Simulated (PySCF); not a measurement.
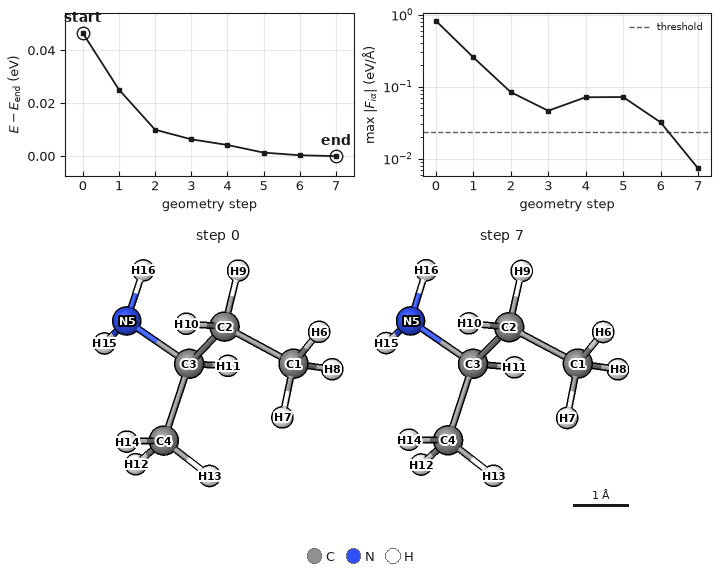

First and last geometry of a relaxation of C₄H₁₁N, with the history of the run. Style: ball-and-stick. Shown from a free direction.

The start comes from MMFF94s.

All numbers below come from PBE0-D3(BJ)/def2-SVP geometry optimisation, gas phase in PySCF. 

### What do the curves and the structures tell?

It converged. The atom that moves furthest after the best rigid fit is H15 (0.067 Å). By element the largest moves are H 0.067 Å, N 0.032 Å, C 0.026 Å. Some distances before and after: C3–N5 1.465 → 1.454 Å, C2–C3 1.536 → 1.528 Å, C2–H9 1.098 → 1.105 Å, C3–C4 1.527 → 1.521 Å. Bond angles that change, for instance: N5–C3–H11 108.3° → 112.7°, C3–C2–H10 110.3° → 107.8°, C2–C3–H11 109.3° → 107.0°. Over 7 geometry steps the energy falls by 0.047 eV. The largest force component goes from 0.83 to 0.0073 eV/Å.

Time and hardware: the PBE0-D3(BJ)/def2-SVP geometry optimisation behind this (16 atoms in its input) took 44 s of wall time on one thread (processor not recorded).
